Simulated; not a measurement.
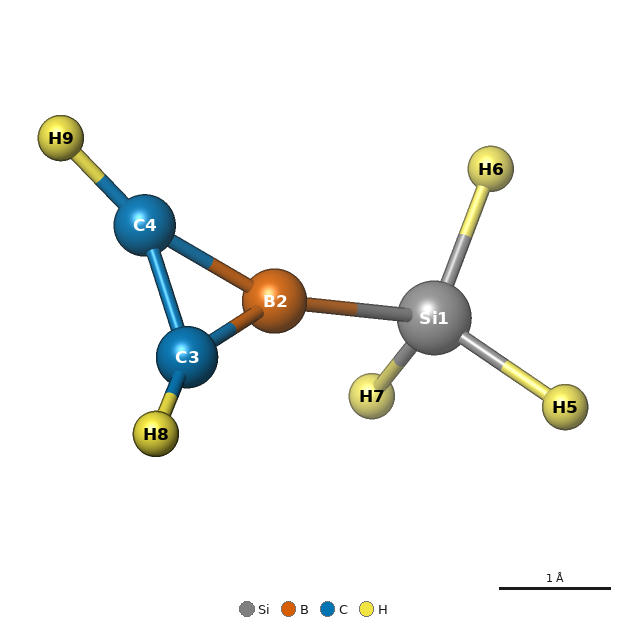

Orthographic view. Atoms fade into the background with distance from the viewer. The geometry was computed by an optimisation with PBE-D4/def2-SVP. No frequency run is at hand to confirm it as a minimum.

Write a Z-matrix (Å, degrees) in the order of the atom numbers, with these reference atoms: 2 to 1; 3 to 2, 1; 4 to 3, 2, 1; 5 to 1, 2, 3; 6 to 1, 5, 2; 7 to 1, 5, 6; 8 to 3, 4, 2; 9 to 4, 3, 8.

```
Si 
B    1   1.993
C    2   1.493   1   153.0
C    3   1.357   2    63.0   1  -177.2
H    1   1.507   2   112.7   3   -30.7
H    1   1.507   5   108.0   2   124.9
H    1   1.510   5   107.5   6   115.6
H    3   1.100   4   140.1   2   179.9
H    4   1.100   3   140.1   8     0.0
```

Timing: the run behind this (9 atoms in its input) took 14 s on 2 threads of Intel Xeon Platinum 8259CL. The host was shared, so the time is rough. The program was a development build.
